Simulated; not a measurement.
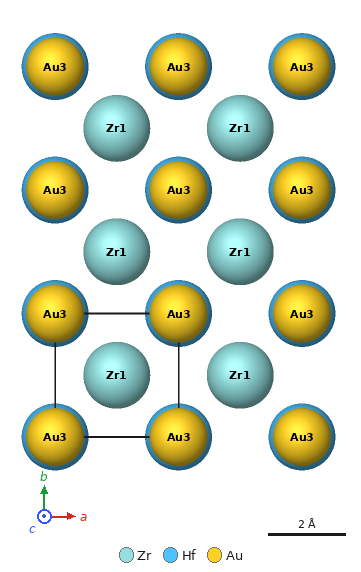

This is the input geometry for a relaxation of crystalline HfZrAu (a generated structure, set up in I4mm). A spheres-only model of the conventional cell (2 times the calculation's cell), repeated 2 × 3 × 1 with one cell outlined, seen along the c axis. Lengths and directions refer to the drawn axes.

Level of theory: DFT PBE, scalar-relativistic, plane waves, PAW.

The input:
```yaml
crystal:
  lattice:
    - [-1.61545, 1.61545, 5.80285]
    - [1.61545, -1.61545, 5.80285]
    - [1.61545, 1.61545, -5.80285]
  atoms:
    - { symbol: Zr, position: [0.34, 0.34, 0.0] }
    - { symbol: Hf, position: [0.66, 0.66, 0.0] }
    - { symbol: Au, position: [0.0, 0.0, 0.0] }
basis:
  ecutwfc: 420
kpoints:
  mp_grid: { grid: [18, 18, 18] }
hamiltonian:
  xc: pbe
scf:
  occupations: { method: gaussian, width: 0.1 }
output:
  forces: true
  stress: true
  eigenvalues: true
relax:
  adjacent_minimum: "off"
  f_tol: 0.005
  max_steps: 80
  cell: { stress_tol: 0.05 }
```

> Where does the relaxation end?

The atom that moves furthest relative to the cell is Au3 (0.061 Å along +c). Largest moves by element: Au 0.061 Å, Zr 0.047 Å, Hf 0.014 Å. The drawn cell changes as follows: a = b 3.231 → 3.282 Å (+1.6 %), c 11.606 → 11.698 Å (+0.8 %); the volume changes by +4.0 %. Some distances before and after: Zr1–Au3 2.944 → 3.051 Å, Zr1–Zr1 3.231 → 3.282 Å, Au3–Au3 3.231 → 3.282 Å, Hf2–Hf2 3.231 → 3.282 Å. The space group stays I4mm (No. 107). The energy falls by 19.0 meV per atom in 4 accepted moves (6 points after the start). Largest force component: 0.47 eV/Å at the start, 0.0029 eV/Å at the end. The pressure goes from 5.32 to 0.01 GPa. The line search rejected the trial step at point 1 of the run, counted from 0. The SCF was repeated once at an unchanged geometry on a basis and grid sized afresh for the cell, which shifted the energy by 0.2 meV per atom at most.

Step by step:

| step | E − E(0), meV/atom | largest force component, eV/Å | pressure, GPa | volume, Å³/atom | note |
| --- | --- | --- | --- | --- | --- |
| 0 | 0.00 | 0.4699 | 5.32 | 20.191 |  |
| 1 | 26.79 | 0.4990 | -7.53 | 22.550 | rejected |
| 2 | -17.32 | 0.1699 | -0.94 | 21.147 |  |
| 3 | -18.18 | 0.0953 | -0.37 | 21.050 |  |
| 4 | -18.61 | 0.0490 | 0.08 | 20.979 |  |
| 5 | -18.75 | 0.0031 | 0.01 | 20.999 |  |
| 6 | -18.96 | 0.0029 | 0.01 | 20.999 | same geometry, new basis |

Final geometry:

```
Zr Hf Au
1.0
    -1.64092    1.64092    5.84915
     1.64092   -1.64092    5.84915
     1.64092    1.64092   -5.84915
Zr Hf Au
1 1 1
Direct
  0.33596 0.33596 0.00000
  0.65879 0.65879 0.00000
  0.00524 0.00524 0.00000
```

The end point in the same view:

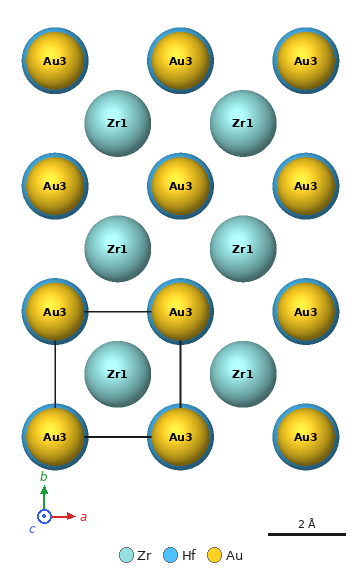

Run time: the PBE cell relaxation behind this (3 atoms in its input) needed 11 min (wall time) on one thread (processor not recorded). The program was a development build.
